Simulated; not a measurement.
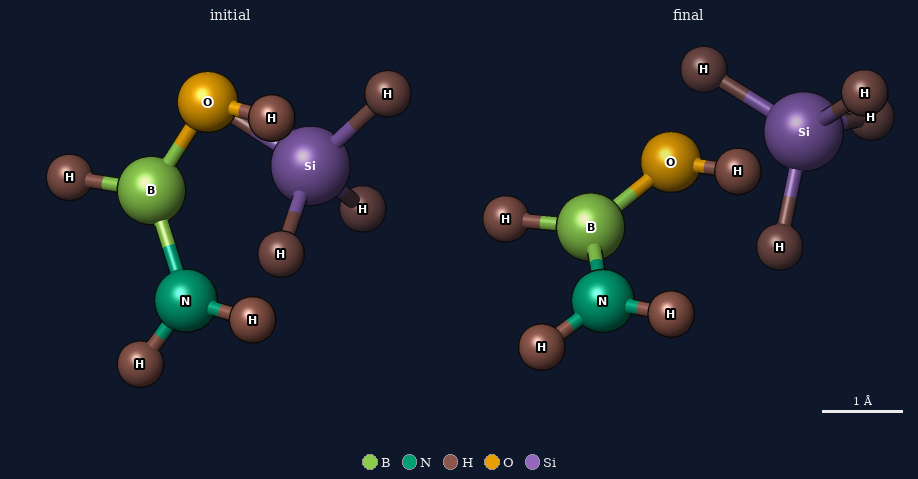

The structure of BSiNH$_{8}$O before (left) and after (right) a relaxation, at one scale.

The picture is a ball-and-stick view, seen from a free direction.

The run was meant to prepare an end point of a later path (reaction) calculation, from a guessed geometry; whether the relaxed structure still is that end point isn't judged here.

Method: RKS B3LYP/6-31G* in the program. Settings: no spin polarisation; force threshold 0.03 eV/Å; at most 50 steps.

**What changed between the two?**

Over 27 accepted moves (30 points after the start) the energy falls by 38.0 kJ/mol. The largest force component goes from 2.1 to 0.009 eV/Å. The line search rejected the trial steps at points 12, 22, 25 of the run, counted from 0. The forces were under the threshold at step 10 (counted from 0), but the run went on from there. An H atom moves most after the best rigid fit: 1.76 Å. By element the largest moves are H 1.76 Å, N 1.16 Å, O 0.93 Å, Si 0.88 Å, B 0.60 Å. Near-neighbour distances that change, for instance: B–N 1.478 → 1.410 Å, H–Si 1.469 → 1.485 Å, B–O 1.366 → 1.377 Å.

Limits of the set-up: the start holds two separate molecules, 2.3 Å apart at their closest, whose relative position is a soft coordinate and is computed without a dispersion correction.

Time and hardware: the B3LYP/6-31G* relaxation behind this (12 atoms in its input) took 1.9 min (wall time) on one thread of Arm Neoverse V2, with a peak memory of 0.16 GiB. Command: `dft run input.yaml --threads 1 --pin off --max-ram 2048MiB --backend cpu --events-out ev --progress --plain --runs-dir out`. The host was shared, so the time is rough. The program was a development build.
